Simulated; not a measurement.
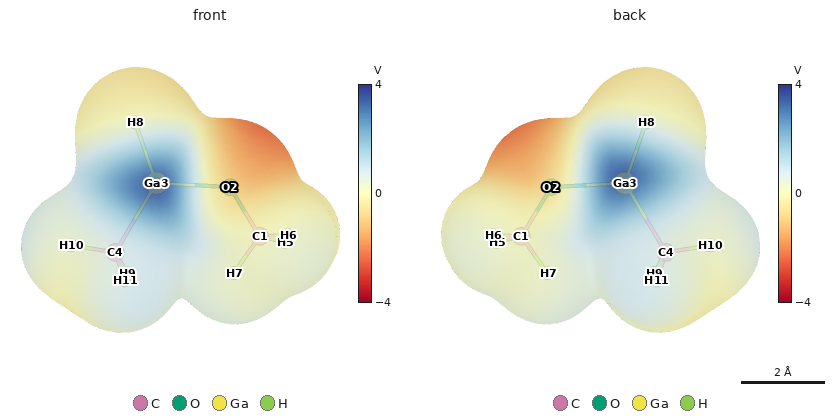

Figure. C₂H₇GaO (SMILES C[O][GaH][CH3]). The molecular electrostatic potential painted on the density surface at 0.002 e/bohr³, seen from the front and from behind; the colour scale runs from red (negative) to blue (positive).

Geometry: PBE0-D4/def2-TZVP.

Method: isolated molecule in a Gaussian basis; Hartree-Fock.

Input

```
crystal:
  periodic: [false, false, false]
  atoms:
    - {symbol: C, position_ang: [-0.791600, 1.602400, 0.445600]}
    - {symbol: O, position_ang: [-0.543500, 0.539300, 1.321100]}
    - {symbol: Ga, position_ang: [0.230400, -1.001400, 0.840100]}
    - {symbol: C, position_ang: [0.760100, -1.200000, -1.038200]}
    - {symbol: H, position_ang: [-0.273700, 2.505300, 0.790600]}
    - {symbol: H, position_ang: [-1.864800, 1.825700, 0.416600]}
    - {symbol: H, position_ang: [-0.465300, 1.405800, -0.585500]}
    - {symbol: H, position_ang: [0.366600, -1.985700, 2.041400]}
    - {symbol: H, position_ang: [-0.112800, -1.118100, -1.690500]}
    - {symbol: H, position_ang: [1.236500, -2.164400, -1.217400]}
    - {symbol: H, position_ang: [1.458000, -0.409100, -1.323800]}
basis:
  gaussian:
    orbitals: def2-SVP
hamiltonian:
  xc: hf
accuracy: high
output: {forces: true, orbitals: {seedname: orbitals}}
```

Run with:

```sh
dft run job.yaml --threads 1 --pin off --max-ram 2610MiB --events-out events.jsonl --progress --plain --runs-dir runs
```

Describe the electrostatic potential map.

The most negative region (about −2.2 V) lies over O2, the most positive (about +3.4 V) over Ga3. O2 is a likely acceptor of a hydrogen bond.

What dipole moment does the calculation give?

Its dipole moment is 2.12 D.

Time and hardware: the run behind this (11 atoms in its input) took 10 s of wall time on one thread of AMD EPYC 7R43 (Zen 3). The host was shared with other jobs. The program was a development build.
